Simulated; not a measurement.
Single-point calculation of ThGa$_{2}$ (part 1 of 2)

The run: single-point calculation of ThGa$_{2}$ (slab, 12 atoms in the cell). Method and program: DFT PBEsol, scalar-relativistic, plane waves, PAW, no spin polarisation.

It belongs to a series of runs on one base structure; here: (1 0 1) slab cut from the bulk. Figures and captions count atoms from 1; the log counts them from 0 in places.

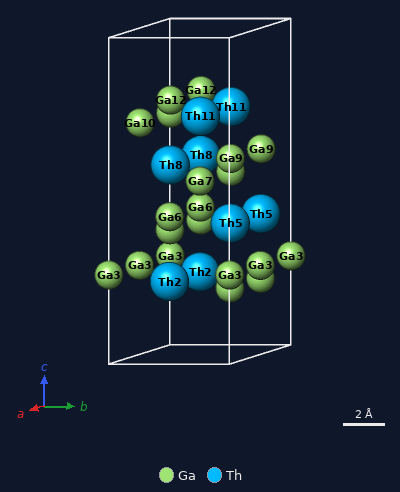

Figure 1. The structure (spheres-only view of the 2 × 1 repeat of the cell, with the vacuum cut short, seen slightly off an axis; atoms are numbered from 1 in the order of the input).

Input:
```yaml
crystal:
  lattice:
    - [4.2181044089, 0.0, 0.0]
    - [-2.1090522044, 5.5630458874, 0.0]
    - [0.0, 0.0, 24.183528434]
  atoms:
    - { symbol: Ga, position: [0.4296633065, 0.8593266129, 0.3101284422] }
    - { symbol: Th, position: [0.7155959677, 0.4311919355, 0.329115598] }
    - { symbol: Ga, position: [0.001528629, 0.0030572581, 0.3481027538] }
    - { symbol: Ga, position: [0.1452592742, 0.2905185484, 0.4240513769] }
    - { symbol: Th, position: [0.4311919355, 0.862383871, 0.4430385327] }
    - { symbol: Ga, position: [0.7171245968, 0.4342491935, 0.4620256884] }
    - { symbol: Ga, position: [0.8608552419, 0.7217104839, 0.5379743116] }
    - { symbol: Th, position: [0.1467879032, 0.2935758064, 0.5569614673] }
    - { symbol: Ga, position: [0.4327205645, 0.865441129, 0.5759486231] }
    - { symbol: Ga, position: [0.5764512097, 0.1529024193, 0.6518972462] }
    - { symbol: Th, position: [0.862383871, 0.7247677419, 0.670884402] }
    - { symbol: Ga, position: [0.1483165323, 0.2966330645, 0.6898715578] }
basis:
  ecutwfc: 420
kpoints:
  mp_grid: { grid: [9, 6, 1] }
hamiltonian:
  xc: pbesol
scf:
  occupations: { method: gaussian, width: 0.1 }
output:
  forces: true
  eigenvalues: true
  write_density: true
  write_potential: true
  elf: true
  volumetric_format: npy
efield:
  axis: 3
  dipole_correction: true
  ramp_width: 0.04
```

Launch command:
```bash
dft run input.yaml --threads 2 --pin off --max-ram 5632MiB --backend cpu --events-out ev --progress --plain --runs-dir out
```

What the program printed:
```
Warning: crystal.symmetry: narrowed to the stabiliser of the k-point mesh — unitary ops 2 → 1; excluded 1 operation that carries a point of the 9×6×1 mesh (shift [0, 0, 0]) off the mesh (the run samples exactly the mesh kpoints.mp_grid names, as under crystal.symmetry.detect: false, and its converged state has the mesh's symmetry, not the crystal's; ε∞, the Born charges and the force constants of a linear response (`dielectric:` by the response, `phonons.method: dfpt`) are averaged over those of the crystal's operations that the state keeps within a tolerance, where `mesh_tensors`, `unaveraged_element` or `gamma_mean_max_change_ev_ang2` stands beside them; a row that `dielectric.field_direction` solves alone is averaged likewise, with nothing beside; a Γ-centred mesh of equal divisions is mapped onto itself by every operation and keeps the whole group, as does a half-shifted one under kpoints.further_shifts: images)
Engine: dft, aarch64-unknown-linux-gnu
Pseudopotentials: kind: paw
Pseudopotential: Ga, paw, valence charge 13, recommended cutoff 420 eV (normal), Ga.paw
Pseudopotential: Th, paw, valence charge 12, recommended cutoff 420 eV (normal), Th.paw
Functional definition: PBEsol
  exchange = pbesol_x
  correlation = pbesol_c
Crystal: 12 atoms, lattice volume = 567.479 Å³
Basis set: ecut = 420 eV, 10997 PW (Γ), exchange–correlation on 60×80×324 points (8 copies of the dense FFT grid, shifted against one another)
Bands: 92, of which v1, the nominal top of the filled ones, is band 76 counted from 1 (75 counted from 0)
Symmetry: 1 space group operations
k-points: 28 of 54 (time reversal used)
Non-local potential: Ga, projectors of the file, l = 0: 2, l = 1: 2, l = 2: 3, l = 3: 1
Non-local potential: Th, projectors of the file, l = 0: 3, l = 1: 2, l = 2: 2, l = 3: 3
PAW form: soft (Blöchl's): semilocal exchange-correlation on the pseudo side does not see the compensation charge
PAW frozen core: Ga, regenerated for the run's functional, and the local potential with it (the file was generated under x = pbe(κ = 0.804, μ = 0.2195149727645171), c = pbe(β = 0.06672455060314922))
PAW frozen core: Th, regenerated for the run's functional, and the local potential with it (the file was generated under x = pbe(κ = 0.804, μ = 0.2195149727645171), c = pbe(β = 0.06672455060314922))
PAW one-centre angular grid: Ga, 590 points (default); XC on 64 Gauss nodes
PAW one-centre angular grid: Th, 590 points (default); XC on 64 Gauss nodes
Initial density: superposition of atomic densities (neutral atoms: chi_scale 0, normalization atom), corrected by the library's trained network
Initial wavefunctions: pseudopotential atomic-orbital guess
Functional: x = pbesol(κ = 0.804, μ = 0.12345679012345678), c = pbesol(β = 0.046)
SCF iter   1: F=—  HF=-82173.876791 eV  |F-HF|=—  |Δ(HF+E_count)|=         —  Δρ=2.75e-3  dr2=6.09e-2  ethr=1.77e-3  p=0.000 e·Å  D=1.53e-13 V/Å  ΔV_dip=-0.00 eV  dr2_dipole=2.71e-8  V_vac-E_F(+/−)=3.76/3.76 eV  ⟨swp⟩=7.3  Hψ=11685  notcnv=0
efield: sawtooth ramp at fractional position 0.9800 (placed from the atoms, in the widest stretch of the axis that holds none; the zero of the levels goes with the place), width 0.0400; the density the first Hamiltonian is built on has a dipole p = 0.000 e·Å; the dipole correction subtracts the counter field D = 1.53e-13 V/Å, which shifts the + side's vacuum level by -0.00 eV against the − side's; the planar-averaged density in the ramp window peaks in size at 2.2e-5 e/Å³
preconditioner: auto → LDOS  [metal: Δε(μ)=0.041 eV  Ē_g=13.132 eV  σ=0.100 eV  W_gap=0.22  n_scr=90 (ndim 8)  ℏωp=18.7 eV  f_vac=0.482  D(μ)=5.31/eV (n_scr^D=20)  β→1.0]
SCF iter   2: F=—  HF=-82173.883011 eV  |F-HF|=—  |Δ(HF+E_count)|=   6.22e-3  Δρ=2.05e-3  dr2=4.15e-2  ethr=4.01e-5  p=0.000 e·Å  D=8.15e-6 V/Å  ΔV_dip=-0.00 eV  dr2_dipole=4.07e-11  V_vac-E_F(+/−)=3.88/3.88 eV  ⟨swp⟩=2.2  Hψ=5320  notcnv=0  defer=255
SCF iter   3: F=—  HF=-82173.870741 eV  |F-HF|=—  |Δ(HF+E_count)|=   1.23e-2  Δρ=7.35e-4  dr2=2.81e-3  ethr=2.73e-5  p=0.000 e·Å  D=1.88e-6 V/Å  ΔV_dip=-0.00 eV  dr2_dipole=7.28e-8  V_vac-E_F(+/−)=3.85/3.85 eV  ⟨swp⟩=2.0  Hψ=4370  notcnv=0  defer=255
SCF iter   4: F=—  HF=-82173.869494 eV  |F-HF|=—  |Δ(HF+E_count)|=   1.25e-3  Δρ=1.67e-4  dr2=2.92e-4  ethr=1.85e-6  p=-0.000 e·Å  D=-7.26e-7 V/Å  ΔV_dip=0.00 eV  dr2_dipole=9.18e-9  V_vac-E_F(+/−)=3.86/3.86 eV  ⟨swp⟩=2.0  Hψ=4107  notcnv=0  defer=255
SCF iter   5: F=—  HF=-82173.869441 eV  |F-HF|=—  |Δ(HF+E_count)|=   5.30e-5  Δρ=5.72e-5  dr2=3.07e-5  ethr=1.92e-7  p=-0.000 e·Å  D=-3.62e-7 V/Å  ΔV_dip=0.00 eV  dr2_dipole=9.69e-11  V_vac-E_F(+/−)=3.86/3.86 eV  ⟨swp⟩=2.8  Hψ=5346  notcnv=0  defer=255
SCF iter   6: F=—  HF=-82173.869517 eV  |F-HF|=—  |Δ(HF+E_count)|=   7.61e-5  Δρ=1.71e-5  dr2=2.87e-6  ethr=2.02e-8  p=-0.000 e·Å  D=-4.19e-7 V/Å  ΔV_dip=0.00 eV  dr2_dipole=1.76e-10  V_vac-E_F(+/−)=3.87/3.87 eV  ⟨swp⟩=2.0  Hψ=4601  notcnv=0  defer=252
SCF iter   7: F=—  HF=-82173.869517 eV  |F-HF|=—  |Δ(HF+E_count)|=   7.35e-7  Δρ=6.51e-6  dr2=3.39e-7  ethr=1.89e-9  p=-0.000 e·Å  D=-9.00e-8 V/Å  ΔV_dip=0.00 eV  dr2_dipole=5.89e-11  V_vac-E_F(+/−)=3.87/3.87 eV  ⟨swp⟩=2.0  Hψ=4250  notcnv=0  defer=252
SCF iter   8: F=-82173.869517 eV  HF=-82173.869517 eV  |F-HF|=6.02e-9  |Δ(HF+E_count)|=   5.82e-8  Δρ=2.61e-6  dr2=4.75e-8  ethr=6.58e-11  p=-0.000 e·Å  D=-7.16e-8 V/Å  ΔV_dip=0.00 eV  dr2_dipole=7.02e-12  V_vac-E_F(+/−)=3.87/3.87 eV  ⟨swp⟩=26.1  Hψ=27583  notcnv=0
SCF 1 converged in 8 iterations: F = -82173.869517 eV  dr2 = 4.75e-8
  Residual-converged pass: ⟨swp⟩=1.0  Hψ=2689  notcnv=0  max |occ|·‖R‖ = 7.0e-9 eV (tolerance 1.0e-8 eV)  dr2=4.75e-8  dr2_onsite=1.47e-8  max |Δocc| = 2.2e-11
  greatest PAW one-centre occupation: 0.994 electrons in one spin orbital (limit 2), on the Ga atom at site 0 (counted from 0), in its partial waves of l = 2
```

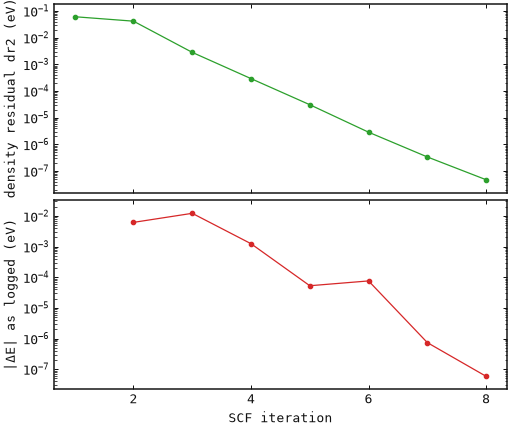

Figure 2. Convergence of the self-consistent field: density residual dr2 and size of the energy change against the SCF iteration. The residual falls at every step.

```
WARN: The output density's exchange-correlation potential varies sharply where the density is thin. Do not read a vacuum level from v_tot or v_xc, or from such a field of the output density. On a cell that repeats whose density bears no net charge and no dipole along the vacuum's axis use v_es (v_loc + v_h of the components); under efield.dipole_correction with no amplitude use v_es + v_field, which holds any external_charges[].barrier, or the levels of the report's work_function block, which leave it out; under a non-zero efield.amplitude the vacuum is tilted and has no level; on a cell that repeats and bears such a dipole with no correction it is tilted too, and efield.dipole_correction with no amplitude gives each side of its ramp a level where efield: is served; in a cell that repeats whose density bears a net charge (total_charge, or a fill off its count) it is curved and has none; of a slab under crystal.periodic whose density bears no net charge use v_es, which has a level on each side, short of where the two are joined; of another it falls or rises all the way out and has none; of a slab beside external_charges read slab_vacuum_level instead, which it has where they leave it neutral. The grid or the basis barely resolves most such structure, and the values can differ between equally converged runs; as a rule a tighter scf.convergence.dr2_threshold does not remove it. Where the density itself ripples (under the LDA too) a higher basis.ecutwfc lessens it. The files hold the spikes' plane waves up to the density's cutoff. Files: v_tot_of_output_density and the like, and their columns of v_z.tsv (output.write_potential); v_xc_of_output_density and the like, and their columns of v_comp_z.tsv (output.write_potential_components). Measured: with its Gaussian average of σ = 0.25 Å subtracted twice, the exchange-correlation potential is over 0.1 eV at 1449 of the grid points where the equally averaged density (valence and model cores) is under 1e-3 e/Å³, and 0.966 eV at the most among them, at an averaged density of 7.1e-8 e/Å³. The input density's (outcome.potential() and, of a run that writes arrays, v_tot and v_xc) is over 0.1 eV, so measured, at 89 points of its own thin density, 0.191 eV at the most. See output.write_potential in the manual, Limitations
SCF converged after 8 iterations
Free energy (F): -82173.869517 eV
Harris-Foulkes:  -82173.869517 eV  (|F-HF|=6.02e-9)
Internal energy: -82173.841898 eV  (E = F + TS)
E sigma→0 (E₀):  -82173.855708 eV
Entropy (-TS):   -0.027620 eV (-2.302 meV/atom)
Fermi energy:    4.063036 eV
Dipole field:    D = -0.000002 V/Å  (p = -0.000007 e·Å, saw-weighted, corrected)
Work function:   Φ+ = 3.8651 eV   Φ− = 3.8650 eV
Levels:          The Fermi level and band energies are counted from a zero that moves with the ramp; work functions are not
--- Per-component energies (eV) ---
  E_band       = -1417.365608
  E_kinetic    = 1824.667576
  E_local      = -126102.748067  (includes V_loc(G=0)·N_el)
  E_nonlocal   = 4018.829451
  E_hartree    = 61730.767819
  E_xc         = -2098.520724
  E_vxc        = -1183.715705  (∫ρ·V_xc dr)
  E_paw        = -63064.101540  (= ΣΔE_a)
  E_vpaw       = -3435.897429  (= ΣTr[D̂ρ^β])
  E_aug_tail   = -0.000926  (compensation charges beyond the density's cutoff)
  E_efield     = 0.000000  (sawtooth field / dipole correction)
  E_vefield    = 0.000000  (∫n·V_field dr)
  E_ewald      = 41509.811375
  E_core_change = 7.453137  (= ΣΔE_core)
  E_smearing   = -0.027620  (= −TS)
  E_closure    = -0.000000  (closes the sum)
  Σ components = -82173.869517   (vs F -82173.869517, Δ=0.00e0)
--- Forces (eV/Å), atoms counted from 1 ---
  atom   1  Ga    -0.00754121    -1.00041955    -0.29682246
  atom   2  Th    -0.00041103     0.79689915     0.55784528
  atom   3  Ga     0.00730581     0.00233104    -0.16252996
  atom   4  Ga     0.00104058     0.06968773    -0.08990474
  atom   5  Th    -0.00541468     0.04670723     0.09585818
  atom   6  Ga     0.00046661     0.01066501    -0.13616766
  atom   7  Ga    -0.00046621    -0.01066464     0.13616851
  atom   8  Th     0.00541447    -0.04670705    -0.09585629
  atom   9  Ga    -0.00104056    -0.06968824     0.08990486
  atom  10  Ga    -0.00730503    -0.00233191     0.16253004
  atom  11  Th     0.00041102    -0.79689822    -0.55784740
  atom  12  Ga     0.00754088     1.00041879     0.29682231
  max |Σ_I F_I| component: 6.78e-7 eV/Å
--- Band table (eV; the first three rows and the last of 28) ---
```

Timing: the PBEsol single point behind this (12 atoms in its input) took 2.1 min of wall time on 2 threads of Arm Neoverse V2, with a peak memory of 1.5 GiB. The host was shared, and the program was a development build.
